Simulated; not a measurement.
Run report: Sn2F3, single-point calculation

The run: single-point calculation of Sn2F3 (R-3c, 10 atoms in the cell). Method and program: DFT PBE, scalar-relativistic, plane waves, PAW, no spin polarisation.

The structure was made by swapping elements on the sites of another compound; it need not be a known phase. It belongs to a series of runs on one base structure; here: corundum type (R-3c, No. 167). Figures and captions count atoms from 1; the log counts them from 0 in places.

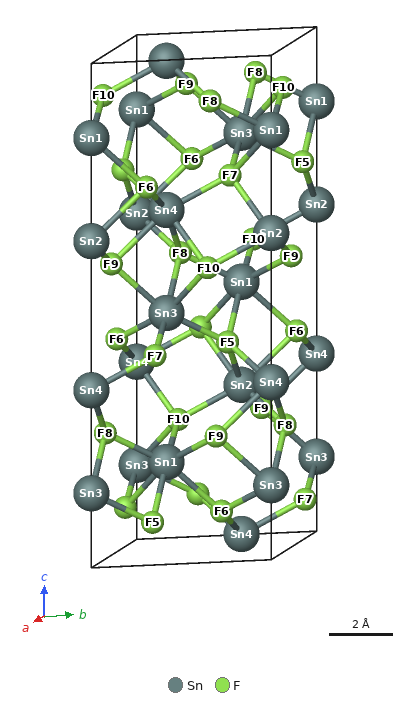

**Figure 1.** The structure as given in the input (ball-and-stick view of the cell 3 times as large as that of the calculation, set on its symmetry axes, seen slightly off an axis; atoms are numbered from 1 in the order of the input). Near neighbours in the crystal (not all of them lie inside the picture): Sn has 6 F at 2.34 to 2.48 Å; F has 4 Sn at 2.34 to 2.48 Å.

Input file:
```yaml
crystal:
  lattice:
    - [2.9959579236, 1.7297171136, 5.4530933257]
    - [-2.9959579236, 1.7297171136, 5.4530933257]
    - [0.0, -3.4594342274, 5.4530933257]
  atoms:
    - { symbol: Sn, position: [0.85218, 0.85218, 0.85218] }
    - { symbol: Sn, position: [0.64782, 0.64782, 0.64782] }
    - { symbol: Sn, position: [0.14782, 0.14782, 0.14782] }
    - { symbol: Sn, position: [0.35218, 0.35218, 0.35218] }
    - { symbol: F, position: [0.05625, 0.44375, 0.75] }
    - { symbol: F, position: [0.75, 0.05625, 0.44375] }
    - { symbol: F, position: [0.44375, 0.75, 0.05625] }
    - { symbol: F, position: [0.94375, 0.55625, 0.25] }
    - { symbol: F, position: [0.25, 0.94375, 0.55625] }
    - { symbol: F, position: [0.55625, 0.25, 0.94375] }
basis:
  ecutwfc: 420
kpoints:
  mp_grid: { grid: [6, 6, 6] }
hamiltonian:
  xc: pbe
scf:
  occupations: { method: gaussian, width: 0.1 }
  lower_state_search: "off"
output:
  forces: true
  stress: true
  eigenvalues: true
```

Launched with:
```bash
dft run input.yaml --threads 1 --pin off --max-ram 2560MiB --backend cpu --events-out ev --progress --plain --runs-dir out
```

Log:
```
Engine: dft, aarch64-unknown-linux-gnu
Pseudopotentials: kind: paw
Pseudopotential: Sn, paw, valence charge 14, recommended cutoff 420 eV (normal), Sn.paw
Pseudopotential: F, paw, valence charge 7, recommended cutoff 420 eV (normal), F.paw
Functional definition: PBE
  parameter kappa = 0.804
  parameter beta = 0.06672455060314922
  exchange = pbe_x(kappa = kappa, mu = beta*pi^2/3)
  correlation = pbe_c(beta = beta)
Crystal: 10 atoms, lattice volume = 169.553 Å³
Basis set: ecut = 420 eV, 3295 PW (Γ), exchange–correlation on 90×90×90 points (8 copies of the dense FFT grid, shifted against one another)
Bands: 59, of which v1, the nominal top of the filled ones, is band 49 counted from 1 (48 counted from 0)
Symmetry: 12 space group operations
Space group: R-3c (ITA 167), of the structure as read, at distance tolerance 5.5e-5 Å
k-points: 32 of 216
Non-local potential: Sn, projectors of the file, l = 0: 2, l = 1: 2, l = 2: 2, l = 3: 2
Non-local potential: F, projectors of the file, l = 0: 2, l = 1: 2, l = 2: 1
PAW form: soft (Blöchl's): semilocal exchange-correlation on the pseudo side does not see the compensation charge
PAW one-centre angular grid: Sn, 590 points (default); XC on 64 Gauss nodes
PAW one-centre angular grid: F, 110 points (default); XC on 64 Gauss nodes
Initial density: superposition of atomic densities (neutral atoms: chi_scale 0, normalization atom), corrected by the library's trained network
Initial wavefunctions: pseudopotential atomic-orbital guess
Functional: x = pbe(κ = 0.804, μ = 0.2195149727645171), c = pbe(β = 0.06672455060314922)
SCF iter   1: F=—  HF=-28945.304370 eV  |F-HF|=—  |Δ(HF+E_count)|=         —  Δρ=5.88e-3  dr2=5.13e-2  ethr=1.77e-3  ⟨swp⟩=6.5  Hψ=7064  notcnv=0
preconditioner: auto → LDOS  [metal: Δε(μ)=0.023 eV  Ē_g=18.008 eV  σ=0.100 eV  W_gap=0.13  n_scr=52 (ndim 8)  ℏωp=28.2 eV  f_vac=0.081  D(μ)=5.90/eV (n_scr^D=52)  β→1.0]
SCF iter   2: F=—  HF=-28945.295621 eV  |F-HF|=—  |Δ(HF+E_count)|=   8.75e-3  Δρ=1.93e-3  dr2=4.58e-3  ethr=5.24e-5  ⟨swp⟩=2.4  Hψ=3946  notcnv=0  defer=101
SCF iter   3: F=—  HF=-28945.295161 eV  |F-HF|=—  |Δ(HF+E_count)|=   4.60e-4  Δρ=9.16e-4  dr2=1.60e-3  ethr=4.67e-6  ⟨swp⟩=2.0  Hψ=3342  notcnv=0  defer=101
SCF iter   4: F=—  HF=-28945.294707 eV  |F-HF|=—  |Δ(HF+E_count)|=   4.54e-4  Δρ=4.33e-4  dr2=2.18e-4  ethr=1.63e-6  ⟨swp⟩=2.0  Hψ=3167  notcnv=0  defer=101
SCF iter   5: F=—  HF=-28945.294658 eV  |F-HF|=—  |Δ(HF+E_count)|=   4.83e-5  Δρ=1.04e-4  dr2=2.39e-5  ethr=2.22e-7  ⟨swp⟩=2.1  Hψ=3157  notcnv=0  defer=101
SCF iter   6: F=—  HF=-28945.294680 eV  |F-HF|=—  |Δ(HF+E_count)|=   2.18e-5  Δρ=1.88e-5  dr2=6.97e-7  ethr=2.43e-8  ⟨swp⟩=2.0  Hψ=3136  notcnv=0  defer=101
SCF iter   7: F=-28945.294681 eV  HF=-28945.294681 eV  |F-HF|=6.30e-8  |Δ(HF+E_count)|=   6.72e-7  Δρ=4.96e-6  dr2=7.16e-8  ethr=1.02e-10  ⟨swp⟩=9.8  Hψ=8766  notcnv=0
SCF 1 converged in 7 iterations: F = -28945.294681 eV  dr2 = 7.16e-8
  greatest PAW one-centre occupation: 0.994 electrons in one spin orbital (limit 2), on the Sn atom at site 3 (counted from 0), in its partial waves of l = 2
```

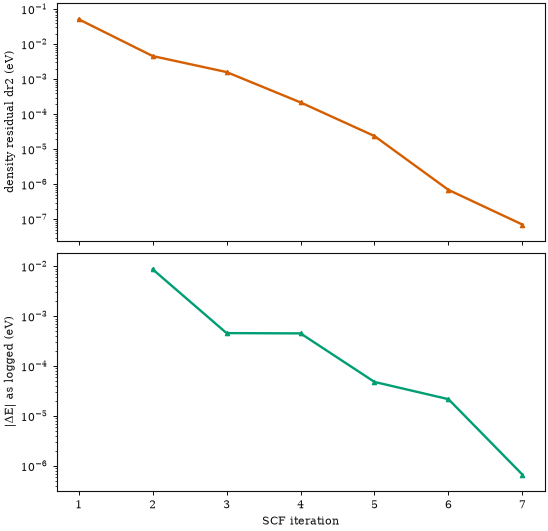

**Figure 2.** Convergence of the self-consistent field: density residual dr2 and size of the energy change against the SCF iteration. The residual falls at every step.

```
SCF converged after 7 iterations
Free energy (F): -28945.294681 eV
Harris-Foulkes:  -28945.294681 eV  (|F-HF|=6.30e-8)
Internal energy: -28945.264349 eV  (E = F + TS)
E sigma→0 (E₀):  -28945.279515 eV
Entropy (-TS):   -0.030332 eV (-3.033 meV/atom)
Fermi energy:    9.870911 eV
--- Per-component energies (eV) ---
  E_band       = -580.211323
  E_kinetic    = 1992.461319
  E_local      = -7244.160419  (includes V_loc(G=0)·N_el)
  E_nonlocal   = 306.658770
  E_hartree    = 3577.422840
  E_xc         = -2018.817134
  E_vxc        = -1008.094537  (∫ρ·V_xc dr)
  E_paw        = -17726.291510  (= ΣΔE_a)
  E_vpaw       = -1781.935400  (= ΣTr[D̂ρ^β])
  E_aug_tail   = 0.012224  (compensation charges beyond the density's cutoff)
  E_ewald      = -7832.550438
  E_smearing   = -0.030332  (= −TS)
  E_closure    = -0.000000  (closes the sum)
  Σ components = -28945.294681   (vs F -28945.294681, Δ=0.00e0)
--- Forces (eV/Å), atoms counted from 1 ---
  atom   1  Sn     0.00000000    -0.00000000     0.32685635
  atom   2  Sn     0.00000000     0.00000000    -0.32685635
  atom   3  Sn    -0.00000000     0.00000000    -0.32685635
  atom   4  Sn    -0.00000000    -0.00000000     0.32685635
  atom   5  F      0.17795689    -0.00000000     0.00000000
  atom   6  F     -0.08897844     0.15411518     0.00000000
  atom   7  F     -0.08897844    -0.15411518    -0.00000000
  atom   8  F     -0.17795689     0.00000000    -0.00000000
  atom   9  F      0.08897844    -0.15411518    -0.00000000
  atom  10  F      0.08897844     0.15411518     0.00000000
  max |Σ_I F_I| component: 1.39e-16 eV/Å
--- Stress (GPa, compression-positive) ---
       17.064813       0.000000      -0.000000
        0.000000      17.064813       0.000000
       -0.000000       0.000000      13.476150
  P = ⅓ Tr σ = 15.8686 GPa (158.686 kbar)
--- Band table (eV; the first three rows and the last of 32) ---
  k-point 0: bands = ["-16.2157", "-16.0788", "-16.0788", "-16.0074", "-16.0074", "-15.9742", "-13.0602", "-13.0602", "-13.0354", "-13.0160", "-13.0160", "-13.0062", "-13.0062", "-13.0041", "-13.0041", "-12.9883", "-12.9883", "-12.9837", "-12.9837", "-12.9765", "-12.9706", "-12.9312", "-12.8888", "-12.8888", "-12.7220", "-12.7220", "-0.9369", "-0.3805", "0.8765", "0.8765", "0.9699", "1.2105", "1.8355", "1.8355", "2.1154", "2.1647", "2.4322", "2.4322", "2.7582", "2.7582", "2.7888", "2.9303", "2.9303", "2.9548", "2.9548", "6.4609", "6.9806", "7.4687", "9.3383", "10.2814", "10.2814", "11.6580", "12.0100", "12.0100", "12.0175", "12.0175", "12.2498", "13.4629", "13.4629"]
  k-point 1: bands = ["-16.2011", "-16.0738", "-16.0728", "-16.0177", "-16.0116", "-15.9855", "-13.0551", "-13.0551", "-13.0377", "-13.0212", "-13.0203", "-13.0111", "-13.0080", "-13.0005", "-12.9977", "-12.9928", "-12.9868", "-12.9818", "-12.9811", "-12.9672", "-12.9507", "-12.9346", "-12.8954", "-12.8841", "-12.7440", "-12.7299", "-0.8528", "-0.4046", "0.4242", "0.9656", "1.0640", "1.4865", "1.6558", "1.7831", "2.0204", "2.2338", "2.4481", "2.5496", "2.6367", "2.7189", "2.7417", "2.8565", "2.9735", "3.0040", "3.4293", "6.3840", "6.8261", "7.2803", "9.3701", "10.3971", "10.4653", "11.3417", "11.5076", "12.0763", "12.2092", "12.4378", "12.8053", "13.2639", "13.6709"]
  k-point 2: bands = ["-16.1613", "-16.0603", "-16.0561", "-16.0533", "-16.0237", "-16.0081", "-13.0519", "-13.0479", "-13.0356", "-13.0287", "-13.0278", "-13.0107", "-13.0046", "-13.0004", "-12.9919", "-12.9877", "-12.9820", "-12.9801", "-12.9801", "-12.9541", "-12.9393", "-12.9208", "-12.8931", "-12.8712", "-12.7932", "-12.7593", "-0.6030", "-0.3823", "0.0160", "0.4173", "1.4678", "1.4997", "1.7854", "1.9114", "2.1963", "2.2768", "2.3538", "2.4320", "2.5407", "2.5762", "2.7455", "2.7766", "2.9698", "3.0100", "4.4076", "6.2909", "6.3020", "6.7867", "9.8575", "10.4745", "10.6436", "11.1003", "11.1774", "12.0338", "12.4630", "12.6751", "13.3639", "13.4164", "13.4264"]
  k-point 31: bands = ["-16.0961", "-16.0961", "-16.0437", "-16.0437", "-16.0437", "-16.0437", "-13.0418", "-13.0418", "-13.0418", "-13.0418", "-13.0326", "-13.0326", "-13.0075", "-13.0075", "-13.0075", "-13.0075", "-12.9692", "-12.9692", "-12.9692", "-12.9692", "-12.9247", "-12.9247", "-12.8169", "-12.8169", "-12.8169", "-12.8169", "-0.4391", "-0.4391", "0.4715", "0.4715", "1.4492", "1.4492", "1.4492", "1.4492", "2.1441", "2.1441", "2.4534", "2.4534", "2.4534", "2.4534", "2.9250", "2.9250", "2.9250", "2.9250", "5.0581", "5.0581", "6.9551", "6.9551", "10.8963", "10.8963", "11.0020", "11.0020", "11.0020", "11.0020", "13.0233", "13.0233", "13.0472", "13.0472", "13.0472"]
```

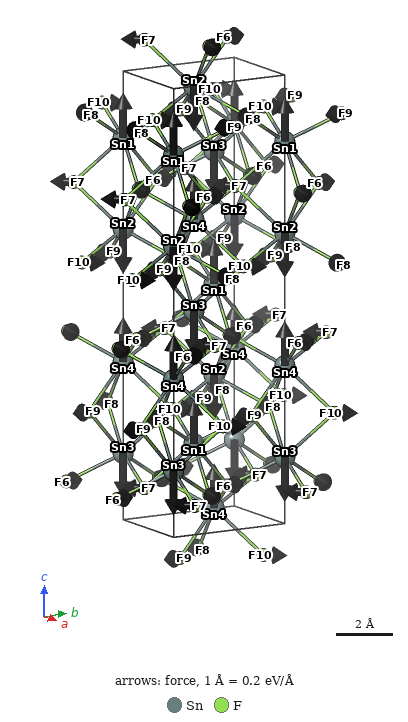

**Figure 3.** Forces on the atoms as black arrows (ball-and-stick view of the cell 3 times as large as that of the calculation, set on its symmetry axes, seen slightly off an axis; bonded neighbours outside the cell are drawn too; atoms are numbered from 1 in the order of the input). The largest act on all 4 Sn atoms (0.33 eV/Å); all 6 F atoms (0.18 eV/Å). The geometry is not a stationary point of this energy.

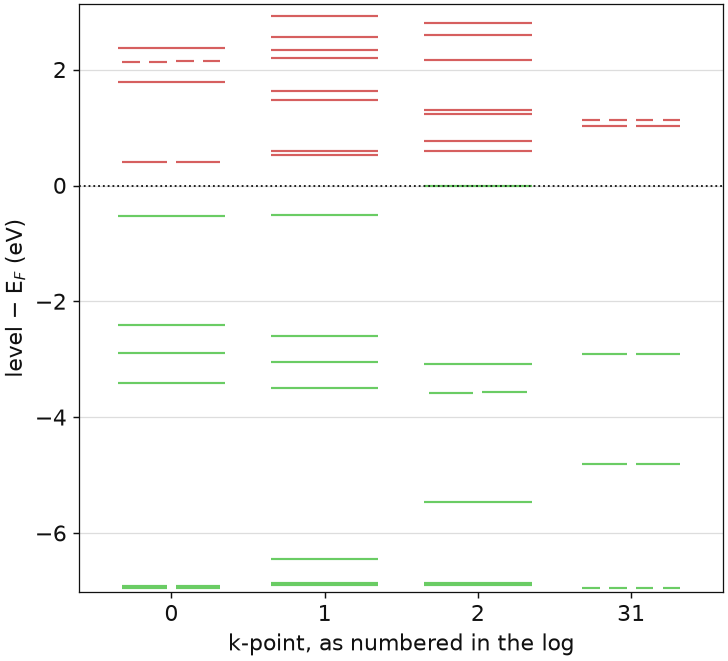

**Figure 4.** Kohn–Sham levels near the Fermi level (dotted) at the few k-points that the log prints; levels within 0.02 eV of each other stand side by side. The system is metallic on the full mesh.

Key numbers:

```tsv
quantity	value
outcome	converged
space group (tolerance 0.01 Å)	R-3c (167)
electrons treated	98
free energy	−28945.2947 eV
Fermi energy	9.871 eV
gap on the k-point mesh	none (metallic)
pressure	15.87 GPa
largest force (length of the vector)	0.327 eV/Å
hardware	1 thread of Arm Neoverse V1, 24 GiB of memory available, shared host
wall time	20 s
peak memory	0.54 GiB
```

Notes:

The cell is under a pressure of 15.9 GPa at this level, so it is not at its equilibrium volume.
